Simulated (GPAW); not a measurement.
**Run report: BH₄O (charge −1), molecular dynamics**

The run: molecular dynamics of BH₄O, charge −1, SMILES [BH3-]O. Method and program: OLYP/dzp, dispersion D4, scalar-relativistic datasets (GPAW 26.7.0).

The geometry comes from this level: GFN2-xTB.

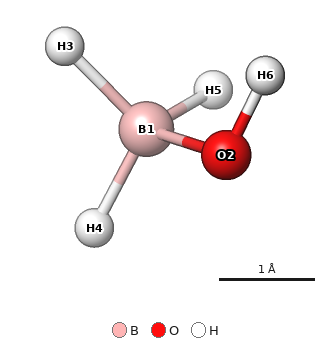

Fig. 1: The starting structure (ball-and-stick view, seen at a tilt; atoms are numbered from 1 in the order of the input). Bond lengths as drawn: B–H 1.22 to 1.25 Å, B–O 1.51 Å and H–O 0.96 Å.

The input (run.py):
```python
import numpy as np
from ase import Atoms, units
from ase.calculators.mixing import SumCalculator
from ase.md.velocitydistribution import MaxwellBoltzmannDistribution, Stationary, ZeroRotation
from ase.md.verlet import VelocityVerlet
from dftd4.ase import DFTD4
from gpaw import GPAW, setup_paths
from gpaw.atom.configurations import parameters
from gpaw.atom.generator import Generator

# Set up the molecule
system = Atoms('BOHHHH',
    positions=[[ -0.074670,  -0.173680,  -0.316420],
               [ -0.013550,   1.016190,   0.603980],
               [  1.062740,  -0.650510,  -0.499740],
               [ -0.542300,   0.195170,  -1.379270],
               [ -0.789000,  -1.072510,   0.169030],
               [  0.356770,   0.685330,   1.422430]])
system.center(vacuum=5.0)

# No datasets are shipped for this functional: make them
for symbol in ['B', 'H', 'O']:
    Generator(symbol, xcname='GGA_X_OPTX+GGA_C_LYP', scalarrel=True, nofiles=True, txt=None).run(**parameters[symbol])
setup_paths.insert(0, '.')

# GPAW settings
dft = GPAW(mode='lcao',
           basis='dzp',
           h=0.2,
           xc='GGA_X_OPTX+GGA_C_LYP',
           charge=-1,
           maxiter=120,
           symmetry='off',
           txt='molecule.txt')
system.calc = SumCalculator([DFTD4(method='OLYP'), dft])

rng = np.random.default_rng(186)
MaxwellBoltzmannDistribution(system, temperature_K=800, rng=rng)
Stationary(system)
ZeroRotation(system)
dyn = VelocityVerlet(system, timestep=0.25 * units.fs, trajectory='md.traj', logfile='-')
dyn.run(50)
```

Hardware: 1 thread of Arm Neoverse V1, 24 GiB of memory available, shared host.

Launched with:
```bash
python3 -u run.py | tee run.out
```

What the program printed:
```
DeprecationWarning: Use thermalize_momenta
Time[ps]      Etot[eV]     Epot[eV]     Ekin[eV]    T[K]
0.0000         -25.7381     -26.2706       0.5325   686.7
0.0003         -25.7382     -26.2830       0.5449   702.5
0.0005         -25.7382     -26.2933       0.5550   715.7
0.0007         -25.7382     -26.3004       0.5621   724.8
0.0010         -25.7382     -26.3037       0.5655   729.1
0.0013         -25.7383     -26.3030       0.5648   728.2
0.0015         -25.7382     -26.2980       0.5598   721.8
0.0018         -25.7382     -26.2886       0.5504   709.7
0.0020         -25.7382     -26.2751       0.5369   692.3
0.0022         -25.7381     -26.2579       0.5198   670.2
0.0025         -25.7381     -26.2375       0.4994   643.9
0.0028         -25.7380     -26.2143       0.4763   614.1
0.0030         -25.7380     -26.1890       0.4510   581.5
0.0032         -25.7379     -26.1624       0.4245   547.3
0.0035         -25.7378     -26.1353       0.3974   512.4
0.0037         -25.7378     -26.1082       0.3704   477.6
0.0040         -25.7378     -26.0816       0.3438   443.3
0.0043         -25.7377     -26.0558       0.3180   410.1
0.0045         -25.7377     -26.0312       0.2935   378.5
0.0047         -25.7377     -26.0083       0.2706   348.9
0.0050         -25.7377     -25.9871       0.2494   321.5
0.0052         -25.7377     -25.9673       0.2296   296.1
0.0055         -25.7377     -25.9491       0.2114   272.6
0.0057         -25.7377     -25.9323       0.1947   251.0
0.0060         -25.7377     -25.9170       0.1793   231.2
0.0063         -25.7377     -25.9031       0.1654   213.3
0.0065         -25.7376     -25.8905       0.1529   197.1
0.0067         -25.7376     -25.8796       0.1420   183.1
0.0070         -25.7376     -25.8706       0.1330   171.5
0.0072         -25.7375     -25.8639       0.1263   162.9
0.0075         -25.7375     -25.8600       0.1225   158.0
0.0077         -25.7375     -25.8595       0.1220   157.3
0.0080         -25.7375     -25.8627       0.1253   161.5
0.0082         -25.7375     -25.8700       0.1326   170.9
0.0085         -25.7375     -25.8813       0.1438   185.4
0.0087         -25.7375     -25.8963       0.1588   204.8
0.0090         -25.7376     -25.9146       0.1770   228.3
0.0092         -25.7376     -25.9352       0.1976   254.8
0.0095         -25.7377     -25.9571       0.2194   282.9
0.0097         -25.7378     -25.9792       0.2414   311.2
0.0100         -25.7378     -26.0004       0.2626   338.6
0.0102         -25.7379     -26.0200       0.2821   363.8
0.0105         -25.7379     -26.0374       0.2995   386.1
0.0107         -25.7379     -26.0521       0.3141   405.0
0.0110         -25.7380     -26.0638       0.3258   420.1
0.0112         -25.7379     -26.0726       0.3346   431.5
0.0115         -25.7379     -26.0788       0.3409   439.6
0.0118         -25.7378     -26.0832       0.3454   445.3
0.0120         -25.7378     -26.0865       0.3487   449.6
0.0122         -25.7378     -26.0893       0.3515   453.2
0.0125         -25.7377     -26.0922       0.3544   457.0
```

Trajectory as extended XYZ (Å, eV, eV/Å), 16 of the 51 frames kept, from step=0 to step=50:
```
6
Properties=species:S:1:pos:R:3:forces:R:3 step=0 time_fs=0.0 energy=-26.27062 temperature=686.7
B     5.7143    5.8988    6.0629    0.2486   0.2646   0.8182
O     5.7755    7.0887    6.9832   -0.4896   0.7502  -0.6678
H     6.8517    5.4220    5.8795    0.4706  -0.3644  -0.2495
H     5.2467    6.2677    5.0000   -0.3395   0.2203  -0.7856
H     5.0000    5.0000    6.5483   -0.3328  -0.5491   0.0493
H     6.1458    6.7578    7.8017    0.3690  -0.3346   0.7902
6
Properties=species:S:1:pos:R:3:forces:R:3 step=3 time_fs=0.8 energy=-26.30036 temperature=724.8
B     5.7137    5.8975    6.0724    0.2342   0.1586   0.2741
O     5.7769    7.0929    6.9798   -0.2054   0.2625   0.0574
H     6.8569    5.4251    5.8448    0.3182  -0.2828  -0.0902
H     5.2507    6.2760    5.0012   -0.3350   0.1612  -0.6464
H     4.9971    4.9708    6.5269   -0.2096  -0.3133   0.0917
H     6.1226    6.7233    7.8080    0.1207   0.0026   0.3074
6
Properties=species:S:1:pos:R:3:forces:R:3 step=7 time_fs=1.8 energy=-26.28862 temperature=709.7
B     5.7131    5.8959    6.0853    0.2092  -0.0175  -0.5487
O     5.7788    7.0985    6.9754    0.1238  -0.4909   1.1002
H     6.8662    5.4269    5.7978    0.0536  -0.1709   0.1385
H     5.2534    6.2883    4.9977   -0.2790   0.0492  -0.3677
H     4.9917    4.9295    6.4992   -0.0104   0.0299   0.1325
H     6.0924    6.6777    7.8185   -0.1860   0.5729  -0.4277
6
Properties=species:S:1:pos:R:3:forces:R:3 step=10 time_fs=2.5 energy=-26.23751 temperature=643.9
B     5.7127    5.8947    6.0947    0.1839  -0.1499  -1.1869
O     5.7802    7.1026    6.9724    0.2630  -0.9904   1.6943
H     6.8737    5.4272    5.7633   -0.1335  -0.0850   0.2954
H     5.2536    6.2979    4.9926   -0.2329  -0.0540  -0.1345
H     4.9875    4.8985    6.4792    0.1485   0.2974   0.1732
H     6.0688    6.6467    7.8241   -0.2931   0.9530  -0.8218
6
Properties=species:S:1:pos:R:3:forces:R:3 step=13 time_fs=3.2 energy=-26.16238 temperature=547.3
B     5.7125    5.8934    6.1035    0.1586  -0.2599  -1.8094
O     5.7817    7.1064    6.9701    0.2991  -1.3845   2.0613
H     6.8804    5.4269    5.7305   -0.3091  -0.0022   0.4881
H     5.2525    6.3072    4.9868   -0.1875  -0.1574   0.0822
H     4.9840    4.8692    6.4601    0.2806   0.5522   0.2149
H     6.0437    6.6208    7.8253   -0.3234   1.2238  -1.0037
6
Properties=species:S:1:pos:R:3:forces:R:3 step=17 time_fs=4.2 energy=-26.05576 temperature=410.1
B     5.7122    5.8915    6.1138    0.1267  -0.3477  -2.5350
O     5.7839    7.1106    6.9680    0.2250  -1.6912   2.1691
H     6.8868    5.4267    5.6909   -0.4702   0.0877   0.6842
H     5.2495    6.3182    4.9798   -0.1401  -0.2748   0.3201
H     4.9819    4.8347    6.4366    0.4114   0.8130   0.2966
H     6.0076    6.5967    7.8187   -0.2306   1.3931  -0.8855
6
Properties=species:S:1:pos:R:3:forces:R:3 step=20 time_fs=5.0 energy=-25.98705 temperature=321.5
B     5.7121    5.8898    6.1200    0.1092  -0.3636  -2.9773
O     5.7856    7.1132    6.9673    0.1089  -1.7231   1.9649
H     6.8886    5.4270    5.6653   -0.5413   0.1284   0.7857
H     5.2464    6.3248    4.9765   -0.1169  -0.3399   0.4448
H     4.9828    4.8139    6.4207    0.4634   0.9630   0.3531
H     5.9790    6.5872    7.8082   -0.1084   1.3389  -0.5450
6
Properties=species:S:1:pos:R:3:forces:R:3 step=23 time_fs=5.8 energy=-25.93233 temperature=251.0
B     5.7121    5.8880    6.1248    0.1017  -0.3413  -3.3176
O     5.7874    7.1151    6.9672   -0.0324  -1.5801   1.5299
H     6.8876    5.4280    5.6440   -0.5683   0.1564   0.8820
H     5.2426    6.3296    4.9755   -0.1021  -0.3919   0.5190
H     4.9861    4.7982    6.4068    0.4870   1.0501   0.4138
H     5.9499    6.5849    7.7949    0.0500   1.1116   0.0101
6
Properties=species:S:1:pos:R:3:forces:R:3 step=27 time_fs=6.8 energy=-25.87958 temperature=183.1
B     5.7121    5.8853    6.1285    0.1116  -0.2600  -3.5912
O     5.7897    7.1169    6.9679   -0.2089  -1.1867   0.6955
H     6.8815    5.4306    5.6231   -0.5467   0.1667   0.9501
H     5.2368    6.3327    4.9786   -0.1010  -0.4287   0.5453
H     4.9946    4.7861    6.3917    0.4566   1.1011   0.5083
H     5.9116    6.5906    7.7778    0.2192   0.6153   0.9389
6
Properties=species:S:1:pos:R:3:forces:R:3 step=30 time_fs=7.5 energy=-25.86001 temperature=158.0
B     5.7122    5.8831    6.1293    0.1333  -0.1605  -3.6452
O     5.7914    7.1178    6.9688   -0.2874  -0.8723   0.0805
H     6.8735    5.4336    5.6133   -0.4838   0.1591   0.9546
H     5.2317    6.3323    4.9843   -0.1155  -0.4277   0.5138
H     5.0039    4.7839    6.3835    0.4012   1.0684   0.5670
H     5.8841    6.5991    7.7704    0.2911   0.2422   1.5774
6
Properties=species:S:1:pos:R:3:forces:R:3 step=33 time_fs=8.2 energy=-25.87001 temperature=170.9
B     5.7124    5.8809    6.1282    0.1630  -0.0245  -3.5589
O     5.7929    7.1184    6.9696   -0.3020  -0.7006  -0.2744
H     6.8629    5.4375    5.6086   -0.3728   0.1364   0.9204
H     5.2261    6.3297    4.9928   -0.1381  -0.4031   0.4306
H     5.0153    4.7875    6.3784    0.3253   0.9710   0.6162
H     5.8581    6.6090    7.7714    0.2832   0.0210   1.8934
6
Properties=species:S:1:pos:R:3:forces:R:3 step=37 time_fs=9.2 energy=-25.93523 temperature=254.8
B     5.7127    5.8778    6.1240    0.2038   0.2206  -3.2261
O     5.7949    7.1188    6.9706   -0.2572  -0.8257  -0.0955
H     6.8458    5.4437    5.6100   -0.1676   0.0747   0.8155
H     5.2173    6.3228    5.0075   -0.1924  -0.3338   0.2481
H     5.0332    4.8002    6.3768    0.1648   0.7262   0.6783
H     5.8258    6.6225    7.7881    0.2119   0.1220   1.6001
6
Properties=species:S:1:pos:R:3:forces:R:3 step=40 time_fs=10.0 energy=-26.00041 temperature=338.6
B     5.7131    5.8757    6.1189    0.2218   0.4513  -2.8302
O     5.7962    7.1187    6.9714   -0.2293  -1.0999   0.4410
H     6.8319    5.4489    5.6162    0.0426   0.0069   0.6892
H     5.2096    6.3155    5.0202   -0.2541  -0.2617   0.0700
H     5.0476    4.8143    6.3798   -0.0051   0.4802   0.7290
H     5.8029    6.6333    7.8108    0.1693   0.3976   0.9124
6
Properties=species:S:1:pos:R:3:forces:R:3 step=43 time_fs=10.8 energy=-26.05205 temperature=405.0
B     5.7135    5.8738    6.1124    0.2120   0.7150  -2.3357
O     5.7975    7.1183    6.9723   -0.2309  -1.3729   1.0786
H     6.8182    5.4541    5.6262    0.3011  -0.0783   0.5317
H     5.2004    6.3068    5.0333   -0.3148  -0.1672  -0.1337
H     5.0621    4.8311    6.3868   -0.1752   0.1986   0.7675
H     5.7810    6.6463    7.8384    0.1584   0.6921   0.1145
6
Properties=species:S:1:pos:R:3:forces:R:3 step=47 time_fs=11.8 energy=-26.08323 temperature=445.3
B     5.7143    5.8718    6.1020    0.1592   1.0667  -1.5873
O     5.7991    7.1170    6.9740   -0.2707  -1.5538   1.7465
H     6.8027    5.4603    5.6437    0.6727  -0.2056   0.2878
H     5.1856    6.2940    5.0494   -0.3988  -0.0304  -0.4200
H     5.0797    4.8548    6.4025   -0.3976  -0.1981   0.8080
H     5.7531    6.6696    7.8754    0.2051   0.9269  -0.8430
6
Properties=species:S:1:pos:R:3:forces:R:3 step=50 time_fs=12.5 energy=-26.09218 temperature=457.0
B     5.7150    5.8709    6.0932    0.0926   1.2757  -1.0154
O     5.8001    7.1154    6.9760   -0.3045  -1.5103   1.9736
H     6.7951    5.4637    5.6587    0.9191  -0.2911   0.0998
H     5.1720    6.2841    5.0590   -0.4552   0.0591  -0.6078
H     5.0906    4.8716    6.4193   -0.5424  -0.4516   0.8140
H     5.7335    6.6927    7.8985    0.2364   0.9282  -1.2886
```

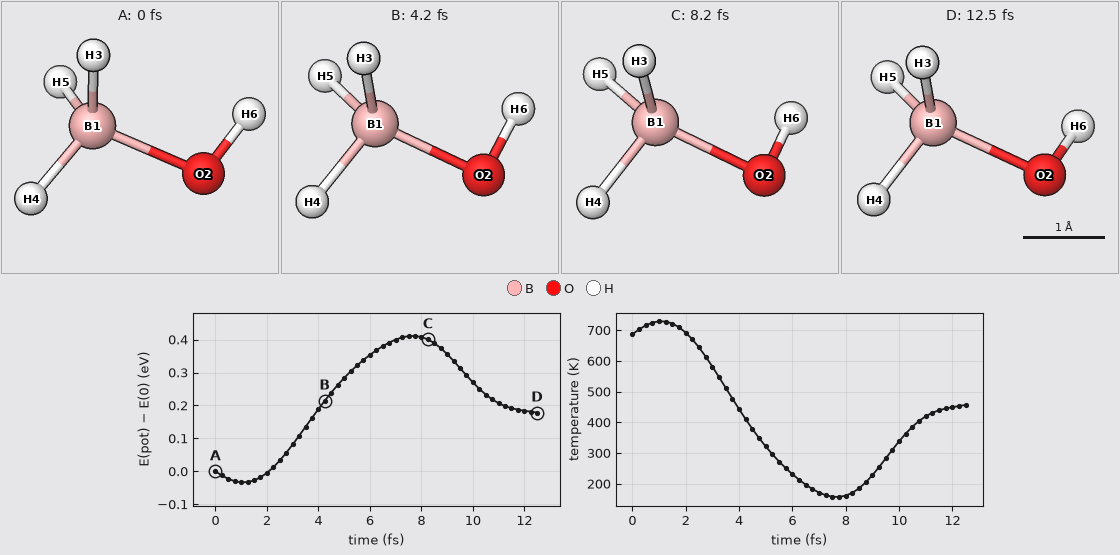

Fig. 2: Frames of the molecular dynamics (ball-and-stick, seen at a tilt) above the curves, on which the letters mark them. The trajectory kept here has 51 frames over 12.5 fs. The temperature starts at 687 K, ranges from 157 to 729 K and averages 294 K over the second half. The potential energy ends 0.178 eV above its first value. After an unweighted best fit of the last frame on the first, the root-mean-square displacement is 0.17 Å.

Key numbers:

| quantity | value |
| --- | --- |
| outcome | finished |
| mean temperature over the second half | 294 K |
| trajectory | 51 frames kept, 12.5 fs |
| basis functions (step not recorded) | 46 |
| wall time | 3.1 min |
| peak memory | 0.64 GiB |

Further notes kept with the run: highest occupied level above vacuum; datasets made with stock radii, not tested. So short a trajectory is not equilibrated.
